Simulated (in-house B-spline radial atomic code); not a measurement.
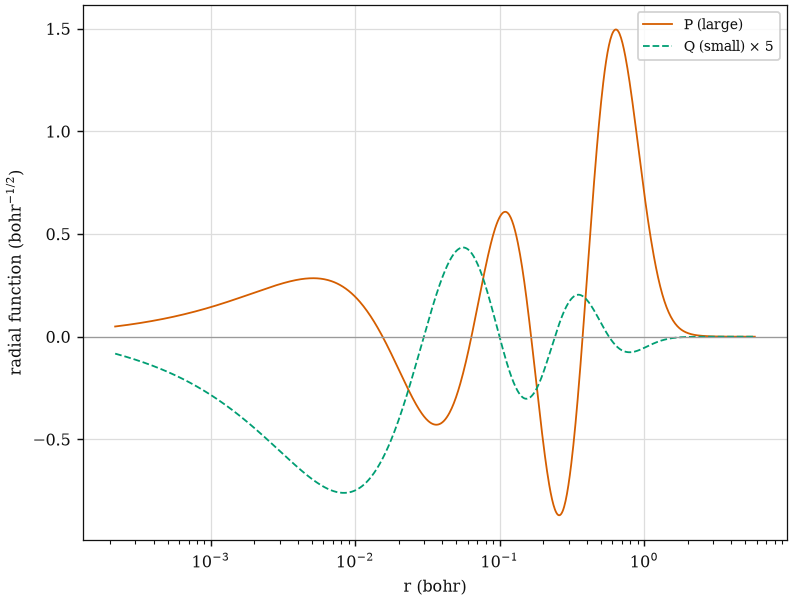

U⁶⁺ (Z = 92, 86 electrons); electrons: [Kr] 4d10 4f14 5s1 5p6 5d10 5f1 6s2 6p6 (open shells shared over both j by 2j + 1). Theory: Dirac-Hartree-Fock, average of configuration, Fermi nucleus, basis-set limit (computed with an in-house B-spline radial code).

The plot shows the large and small radial components of the 5s1/2 spinor.

**Read the plot.**

The spinor has κ = −1: the large component has l = 0 and 4 radial nodes (r = 0.0154, 0.0636, 0.165 and 0.375 bohr), the small one has l = 1. The small component carries 0.12 % of the norm; ⟨r⟩ = 0.670 bohr and the eigenvalue is −426.3 eV.

The run behind this took 1.3 s (wall time) on one thread (processor not recorded).
